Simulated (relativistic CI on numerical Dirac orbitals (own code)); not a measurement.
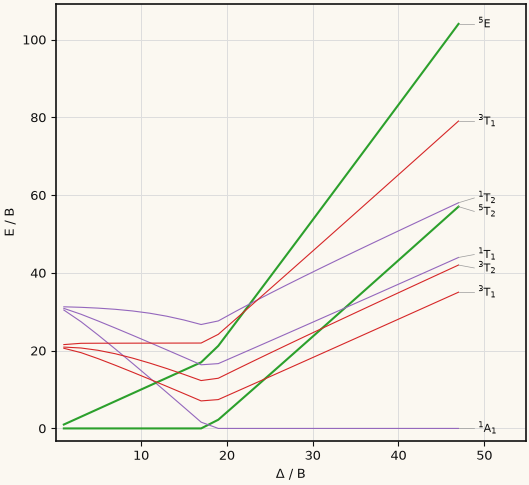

Energies of the terms of d⁶ in an octahedral field as Δ is swept, with B = 370 cm⁻¹, C = 1,560 cm⁻¹. Parametric ligand-field model of a d shell (Racah B and C, crystal field, no spin-orbit coupling), computed by exact diagonalisation. Parity subscripts are left off.

Describe the ground state along the sweep.

Answer. The ground state changes: ⁵T₂ from Δ/B = 1.00, then ¹A₁ from Δ/B = 19.0. This is a change of spin, from S = 2.0 to S = 0.0, between Δ/B = 17.0 and Δ/B = 19.0. At Δ/B = 41.0 the lowest spin-allowed transitions from ¹A₁ go to ¹T₁ at 14,100 cm⁻¹ (710 nm), ¹T₂ at 19,200 cm⁻¹ (521 nm) and ¹T₂ at 28,800 cm⁻¹ (347 nm).
